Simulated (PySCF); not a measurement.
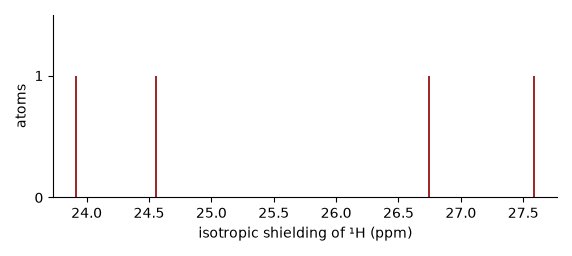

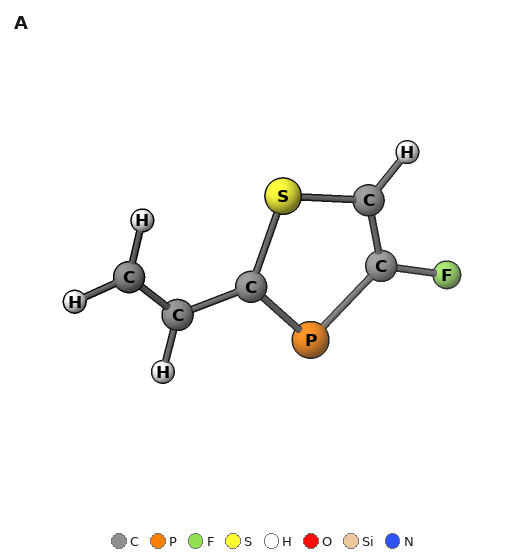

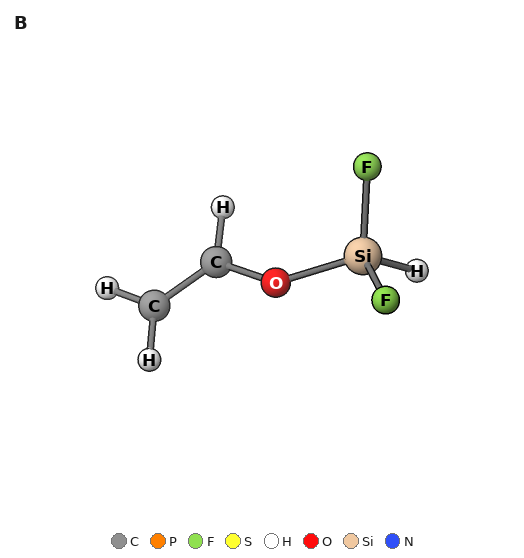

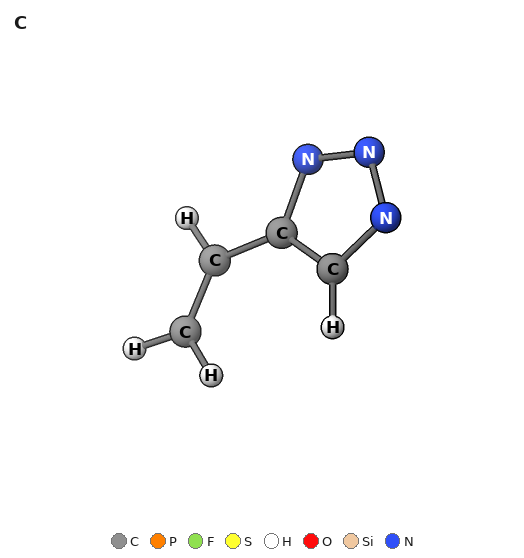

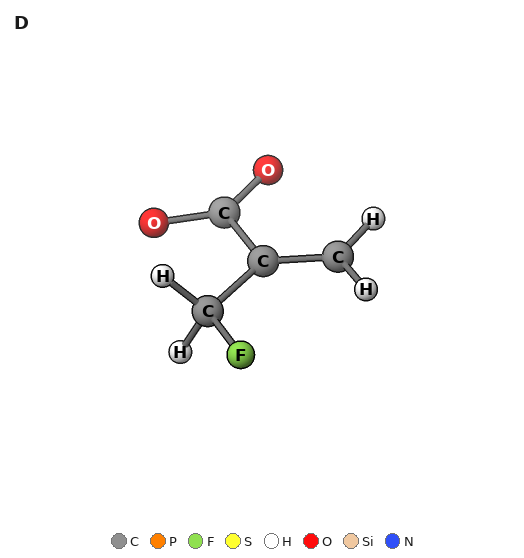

The sticks are computed shieldings of one of the molecules, for one fixed geometry (GFN2-xTB) with near-equal lines merged to their mean. Low shielding means a high chemical shift. Method: GIAO PBE0/pcSseg-1 NMR shielding, non-relativistic, gas phase (PySCF 2.14.0).

**Match the spectrum to a structure.**

C, `C=Cc1cnn[n-]1`. Its 4 H atoms give lines at 23.92, 24.56, 26.74, 27.59 ppm.

The geometry is semi-empirical. Around P such bond lengths and angles can be off by a tenth of an ångström or more and by several degrees, and values that hang on the shape move with them.

Run times: 4 timed runs behind this (PBE0/pcSseg-1 NMR shielding; inputs of 10 to 12 atoms) took 11 to 54 s of wall time each, on one thread of AMD EPYC 7B13 (where recorded). Some hosts were shared with other jobs, which can slow a run.
